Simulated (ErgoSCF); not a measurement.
# CH2NO (SMILES N[C]=O) at 3 levels

Aim: a comparison of 3 runs (UHF/STO-3G, UHF/def2-SVP, UPBE0/def2-SVP) of CH2NO. 

The calculation is run with ErgoSCF 3.8.

## Step 1: The structure to begin with

The species is CH2NO (5 atoms), meant as a doublet with charge 0. As SMILES, `N[C]=O`. Geometry: relaxed at GFN2-xTB.

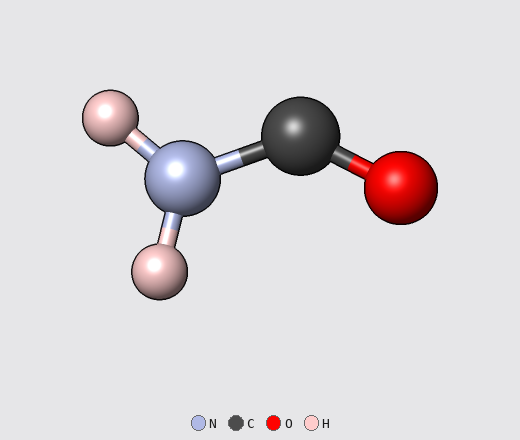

Viewed from a chosen angle; nitrogen light blue, carbon dark grey, oxygen red, hydrogen pink.

## Step 2: A single-point energy at UHF/STO-3G (run 1)

Input file run.inp:

```
# HF on CH2NO
set_nthreads("env")
scf.use_diagonalization = 1
basis = "STO-3G"
scf.output_mulliken_pop = 1
spin_polarization = 1
tmpdir = "."
scf.max_number_of_iterations = 120
molecule_inline Angstrom
N       -0.334810       0.291140      -0.249700
C        0.796340      -0.319490       0.051660
O        1.111980      -1.050220       0.950730
H       -0.392270       0.873950      -1.066950
H       -1.181230       0.204620       0.314260
EOF
run "HF"
```

The basis set STO-3G is read from a file made from the Basis Set Exchange's data (not shown).

Launch:

```sh
$ ergo < run.inp
```

Log:

```text
[...]
INSC SCF_general constructor, number of basis functions: 17
[...]
INSC Energy   1 =       -138.28312863434
[...]
INDE E_LUMO =          0.28998657604
[...]
INSC Energy  18 =       -166.06740041411  ( diff     -0.000000000002444 )
[...]
RESC CONVERGED after  18 iterations.
RESC FINAL ENERGY:       -166.06740041411
RESC FINAL <S2> =          0.75517934542
[...]
INSC SCF: dipole_moment_x [atomic units] =      -0.85931384
INSC SCF: dipole_moment_y [atomic units] =       0.61977624
INSC SCF: dipole_moment_z [atomic units] =      -0.45604757
[...]
```

Wall time 1.6 s (1 thread of Arm Neoverse V1, shared host); peak memory 0.26 GiB.

## Step 3: The energy at UHF/def2-SVP (run 2)

Input file ergo.in:

```
set_nthreads(1)
molecule_inline Angstrom
N  -0.334810 0.291140 -0.249700
C  0.796340 -0.319490 0.051660
O  1.111980 -1.050220 0.950730
H  -0.392270 0.873950 -1.066950
H  -1.181230 0.204620 0.314260
EOF
spin_polarization = 1
scf.use_diagonalization = 1
scf.max_number_of_iterations = 120
scf.output_mulliken_pop = 1
basis = "def2-SVP"
tmpdir = "."
run "HF"
```

The basis set def2-SVP is read from a file made from the Basis Set Exchange's data (not shown).

Launch:

```sh
$ ergo < ergo.in
```

Log:

```text
[...]
INSC SCF_general constructor, number of basis functions: 52
[...]
INSC Energy   1 =        -64.93322012480
[...]
INDE E_LUMO =          0.10959843401
[...]
INSC Energy  23 =       -168.17982864649  ( diff     -0.000000000004462 )
[...]
RESC CONVERGED after  23 iterations.
RESC FINAL ENERGY:       -168.17982864649
RESC FINAL <S2> =          0.76080330433
[...]
INSC SCF: dipole_moment_x [atomic units] =      -1.13580992
INSC SCF: dipole_moment_y [atomic units] =       0.95055256
INSC SCF: dipole_moment_z [atomic units] =      -0.79366161
[...]
```

Wall time 16 s (1 thread of Arm Neoverse V1, shared host); peak memory 0.26 GiB.

## Step 4: A single-point energy at UPBE0/def2-SVP (run 3)

Input file mol.xyz:

```xyz
5
CH2NO
N     -0.334810     0.291140    -0.249700
C      0.796340    -0.319490     0.051660
O      1.111980    -1.050220     0.950730
H     -0.392270     0.873950    -1.066950
H     -1.181230     0.204620     0.314260
```

Input file job.ego:

```
# CH2NO
set_nthreads("env")
scf.max_number_of_iterations = 120
scf.output_mulliken_pop = 1
basis = "def2-SVP"
spin_polarization = 1
tmpdir = "."
scf.use_diagonalization = 1
XC.radint = 1e-11
XC.angint = 41
XC.sparse_mode = 0
molecule "mol.xyz"
run "PBE0"
```

The basis set def2-SVP is read from a file made from the Basis Set Exchange's data (not shown).

Launch:

```sh
$ ergo job.ego
```

Log:

```text
[...]
INDF Weighted mixed functional:
[...]
INSC Energy   1 =        -69.95928295001
[...]
INDE E_LUMO =         -0.04676135194
[...]
INSC Energy  25 =       -168.92611447275  ( diff     -0.000000000000028 )
[...]
RESC CONVERGED after  25 iterations.
RESC FINAL ENERGY:       -168.92611447275
RESC FINAL <S2> =          0.75320470662
[...]
INSC SCF: dipole_moment_x [atomic units] =      -1.11891541
INSC SCF: dipole_moment_y [atomic units] =       0.82208524
INSC SCF: dipole_moment_z [atomic units] =      -0.61553738
[...]
```

Run time: 24 s. Hardware: 1 thread of Arm Neoverse V1, shared host; peak memory 0.26 GiB.

## Step 5: The series

```csv
run,level,integration grid,radint,energy (Eh),dipole moment (D),⟨S²⟩,wall time
1,UHF/STO-3G,–,–,-166.067400,2.93,0.755,1.6 s
2,UHF/def2-SVP,–,–,-168.179829,4.27,0.761,16 s
3,UPBE0/def2-SVP,Turbo,1e-11,-168.926114,3.86,0.753,24 s
```

## Step 6: Summary of results

| quantity | value |
| --- | --- |
| run 3: total energy | -168.92611 Eh |
| run 3: dipole moment | 3.86 D |
| run 3: ⟨S²⟩ | 0.753 |

The dipole moment (its size) runs from 2.93 D (UHF/STO-3G) to 4.27 D (UHF/def2-SVP). In run 1 the basis is minimal, so the values are rough. All runs together took 41 s, the longest 24 s.
